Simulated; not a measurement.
# Electron bands of honeycomb ZnS monolayer

Honeycomb ZnS monolayer, with a = 3.870 Å in the plane. The bands below were computed with PBE (a plane-wave cutoff of 420 eV and 12 × 12 × 1 k-points). Zero is the top of the valence band.

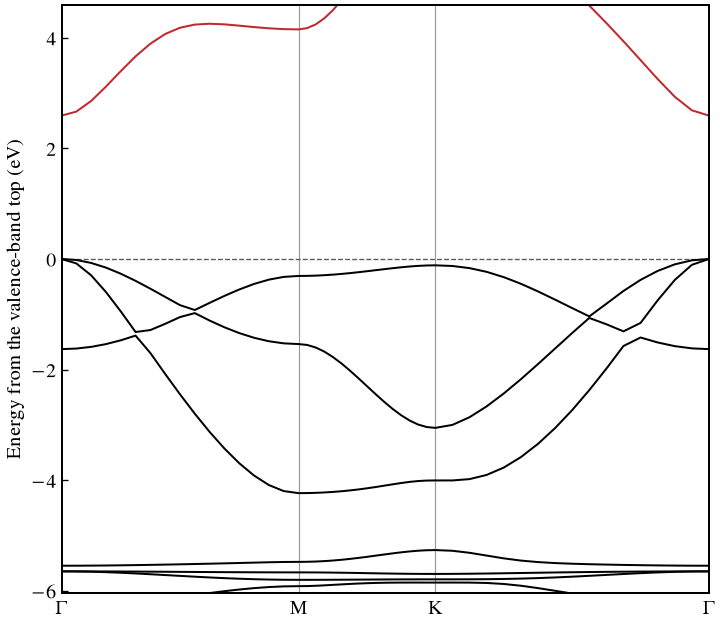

Both band edges lie at Γ on this path. The smallest gap on the path, 2.59 eV, is a vertical one to within 0.01 eV. The uppermost set of filled bands, three in number, spans 4.2 eV on these lines. PBE as a rule gives too small a gap, so the measured one is probably larger.

Cost of the run (SCF, bands and DOS, PBE-D3(BJ), ZnS, 2 atoms, k-mesh 12×12×1, cutoff 420 eV): 8.9 s of wall time on 2 threads of Arm Neoverse V1, shared host.
